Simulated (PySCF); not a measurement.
Geometry relaxation of C3H5BN2

The run: geometry relaxation of C3H5BN2. Method and program: PBE0-D3(BJ)/def2-SVP geometry optimisation, gas phase (PySCF 2.14.0).

It belongs to a series of runs on one base structure; here: H on C replaced by CN.

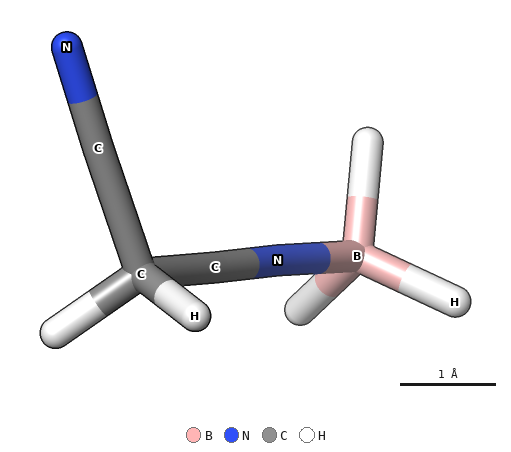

*The starting structure (stick view, seen at a tilt).*

Input:
```
{"job": {"xc": "PBE0", "basis": "def2-SVP", "d3": "d3bj", "grid": 1, "shake": 0.01, "kind": "geom"}, "charge": 0, "multiplicity": 1}
B      2.336450    -0.048380     0.154380
N      0.865550    -0.158760     0.037390
C     -0.290910    -0.281880    -0.046860
C     -1.671140    -0.402580    -0.144420
C     -2.285340     0.847580    -0.583380
N     -2.741210     1.848070    -0.915300
H      2.589660    -0.316200     1.275130
H      2.787820    -0.773100    -0.654600
H      2.547310     1.122990    -0.082050
H     -2.129180    -0.677640     0.844700
H     -1.970910    -1.185940    -0.860720
```

The first line tells a small driver script what to run in PySCF; the rest is the geometry in Å.

Launched with:
```bash
OMP_NUM_THREADS=1 python <driver script> task.json out
```

Log:
```
step   0  E = -251.11970790  max force = 0.089257
step   1  E = -251.12581503  max force = 0.014024
step   2  E = -251.12654512  max force = 0.007393
step   3  E = -251.12706592  max force = 0.003933
step   4  E = -251.12714243  max force = 0.002469
step   5  E = -251.12716195  max force = 0.000565
step   6  E = -251.12716436  max force = 0.000240
optimisation converged
```

Trajectory as extended XYZ (Å, eV, eV/Å), 7 frames, from step=0 to step=6:
```
11
Properties=species:S:1:pos:R:3:forces:R:3 step=0 energy=-6833.31531
B     2.3365   -0.0484    0.1544   -0.0999   0.9602  -0.1033
N     0.8656   -0.1588    0.0374   -2.7888  -0.5175  -0.1731
C    -0.2909   -0.2819   -0.0469    4.5898   0.3082   0.3606
C    -1.6711   -0.4026   -0.1444   -3.0496  -0.1648   0.2678
C    -2.2853    0.8476   -0.5834    0.2382  -0.4447   0.2282
N    -2.7412    1.8481   -0.9153   -0.4031   0.7279  -0.2791
H     2.5897   -0.3162    1.2751    0.3148  -0.3014   0.9561
H     2.7878   -0.7731   -0.6546    0.5085  -0.6886  -0.7173
H     2.5473    1.1230   -0.0820    0.2186   0.2545  -0.0794
H    -2.1292   -0.6776    0.8447    0.3374   0.0404  -0.4884
H    -1.9709   -1.1859   -0.8607    0.1341  -0.1743   0.0277
11
Properties=species:S:1:pos:R:3:forces:R:3 step=1 energy=-6833.48149
B     2.3773   -0.1581    0.1714    0.2529  -0.1876   0.0538
N     0.8732   -0.2619    0.0442    0.1147   0.5864  -0.0621
C    -0.2673   -0.1829   -0.0655   -0.7212  -0.4573  -0.0244
C    -1.7300   -0.2816   -0.1627    0.4733   0.0920   0.0172
C    -2.3715    0.9562   -0.5925    0.0630   0.0752   0.0148
N    -2.8776    1.9383   -0.9280   -0.0544   0.0157  -0.0198
H     2.6389   -0.4619    1.3275    0.0158  -0.0540  -0.0302
H     2.8474   -0.9220   -0.6613    0.0077  -0.0073   0.0549
H     2.6336    1.0125   -0.0645   -0.0232   0.0384  -0.0309
H    -2.1136   -0.5766    0.8262   -0.0897  -0.0331   0.0542
H    -1.9740   -1.0888   -0.8709   -0.0388  -0.0685  -0.0276
11
Properties=species:S:1:pos:R:3:forces:R:3 step=2 energy=-6833.50136
B     2.3831   -0.1557    0.1717    0.1126  -0.0621   0.0265
N     0.8703   -0.2306    0.0419   -0.1546   0.3802  -0.0613
C    -0.2750   -0.1815   -0.0643   -0.0418  -0.3670   0.0513
C    -1.7294   -0.2858   -0.1614    0.1557   0.0687   0.0063
C    -2.3704    0.9546   -0.5916    0.0237   0.0379  -0.0002
N    -2.8824    1.9335   -0.9285   -0.0223  -0.0111  -0.0034
H     2.6415   -0.4706    1.3250   -0.0168  -0.0281  -0.0134
H     2.8427   -0.9267   -0.6586   -0.0210  -0.0126   0.0146
H     2.6552    1.0129   -0.0649    0.0021   0.0050  -0.0115
H    -2.1247   -0.5826    0.8256   -0.0172  -0.0068  -0.0148
H    -1.9743   -1.0946   -0.8711   -0.0205  -0.0041   0.0059
11
Properties=species:S:1:pos:R:3:forces:R:3 step=3 energy=-6833.51553
B     2.3884   -0.1453    0.1710   -0.0388   0.0565  -0.0055
N     0.8673   -0.1821    0.0400   -0.0230   0.0747  -0.0147
C    -0.2790   -0.1886   -0.0587    0.2022  -0.1366   0.0517
C    -1.7248   -0.2937   -0.1593   -0.1777   0.0490  -0.0307
C    -2.3643    0.9497   -0.5900    0.0072  -0.0156  -0.0020
N    -2.8855    1.9232   -0.9287    0.0030  -0.0141   0.0053
H     2.6310   -0.4806    1.3212   -0.0124   0.0038   0.0119
H     2.8179   -0.9319   -0.6590   -0.0135  -0.0125  -0.0232
H     2.6943    1.0163   -0.0649    0.0197  -0.0324   0.0104
H    -2.1335   -0.5925    0.8224    0.0254   0.0044  -0.0123
H    -1.9753   -1.1013   -0.8701    0.0078   0.0229   0.0091
11
Properties=species:S:1:pos:R:3:forces:R:3 step=4 energy=-6833.51761
B     2.3892   -0.1381    0.1701   -0.0507   0.0286  -0.0067
N     0.8675   -0.1700    0.0405    0.0050   0.0115  -0.0032
C    -0.2785   -0.1978   -0.0551    0.1264  -0.0457   0.0245
C    -1.7257   -0.2981   -0.1586   -0.1270   0.0215  -0.0169
C    -2.3610    0.9470   -0.5894    0.0089  -0.0133   0.0015
N    -2.8822    1.9203   -0.9286    0.0029  -0.0046   0.0025
H     2.6266   -0.4789    1.3199   -0.0013   0.0073   0.0087
H     2.8072   -0.9298   -0.6617   -0.0015  -0.0039  -0.0144
H     2.7085    1.0190   -0.0646    0.0095  -0.0156   0.0066
H    -2.1364   -0.5969    0.8219    0.0179   0.0039  -0.0050
H    -1.9787   -1.1035   -0.8703    0.0099   0.0104   0.0023
11
Properties=species:S:1:pos:R:3:forces:R:3 step=5 energy=-6833.51814
B     2.3877   -0.1325    0.1689   -0.0291  -0.0050  -0.0026
N     0.8672   -0.1689    0.0413    0.0185  -0.0013   0.0010
C    -0.2783   -0.2072   -0.0525    0.0193  -0.0061   0.0035
C    -1.7279   -0.3024   -0.1580   -0.0255   0.0007  -0.0023
C    -2.3568    0.9451   -0.5887    0.0022  -0.0022   0.0013
N    -2.8740    1.9205   -0.9281    0.0012   0.0012   0.0001
H     2.6261   -0.4732    1.3189    0.0030   0.0050   0.0012
H     2.8038   -0.9250   -0.6643    0.0032   0.0028  -0.0017
H     2.7096    1.0230   -0.0655    0.0006   0.0024   0.0005
H    -2.1386   -0.6003    0.8224    0.0034   0.0011  -0.0002
H    -1.9822   -1.1060   -0.8707    0.0033   0.0013  -0.0007
11
Properties=species:S:1:pos:R:3:forces:R:3 step=6 energy=-6833.51821
B     2.3863   -0.1300    0.1682   -0.0104  -0.0091  -0.0005
N     0.8669   -0.1716    0.0419    0.0124   0.0004   0.0005
C    -0.2786   -0.2123   -0.0514   -0.0116  -0.0017  -0.0008
C    -1.7291   -0.3051   -0.1575    0.0098  -0.0016   0.0013
C    -2.3540    0.9442   -0.5881   -0.0023   0.0015   0.0003
N    -2.8678    1.9213   -0.9274    0.0010   0.0010   0.0000
H     2.6275   -0.4685    1.3183    0.0021   0.0028  -0.0009
H     2.8051   -0.9210   -0.6652    0.0023   0.0032   0.0015
H     2.7043    1.0264   -0.0669   -0.0015   0.0047  -0.0010
H    -2.1401   -0.6024    0.8228   -0.0014  -0.0004   0.0005
H    -1.9841   -1.1079   -0.8708   -0.0003  -0.0008  -0.0010
```

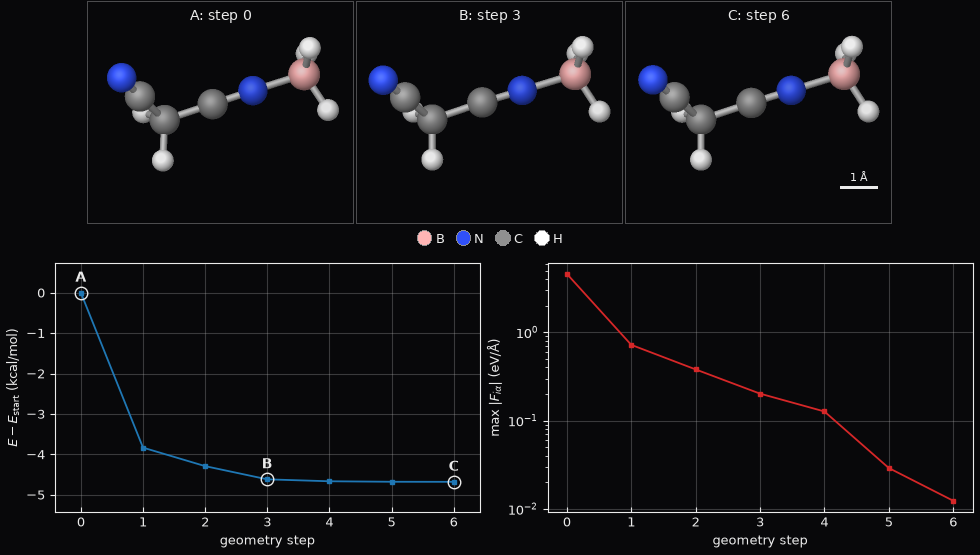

*Frames of the relaxation (ball-and-stick view, seen at a tilt) above the curves, on which the letters mark them (steps are counted from 0).*

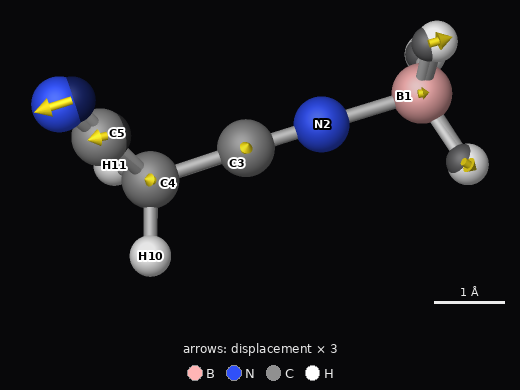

*Start (faint) and end (solid) with the displacements as yellow arrows, magnified 3 times (ball-and-stick view, seen at a tilt). The two geometries are laid on each other by the best rigid fit.*

The atom that moves furthest after the best rigid fit is N6 (0.19 Å). By element the largest moves are N 0.19 Å, H 0.12 Å, C 0.10 Å, B 0.05 Å. Among the contacts that change: C3–C4 1.389 → 1.457 Å, B1–N2 1.480 → 1.525 Å, B1–H7 1.180 → 1.223 Å, C4–H10 1.124 → 1.104 Å. Among the angles that change: C3–C4–H11 112.2° → 108.9°, C3–C4–H10 111.4° → 108.9°, N2–B1–H9 103.3° → 105.6°. Over 6 geometry steps the energy falls by 4.68 kcal/mol. Largest force component: 4.6 eV/Å at the start, 0.012 eV/Å at the end. (Atoms are counted from 1 in the order of the input.)

Results in brief:

```tsv
quantity	value
outcome	converged
total energy	−251.127164 hartree
dipole moment	5.85 D
point group	C1
hardware	1 CPU thread, shared host
wall time	24 s
peak memory	0.43 GiB
```

Hardware used: one thread of Arm Neoverse V2. The machine was shared with other jobs.
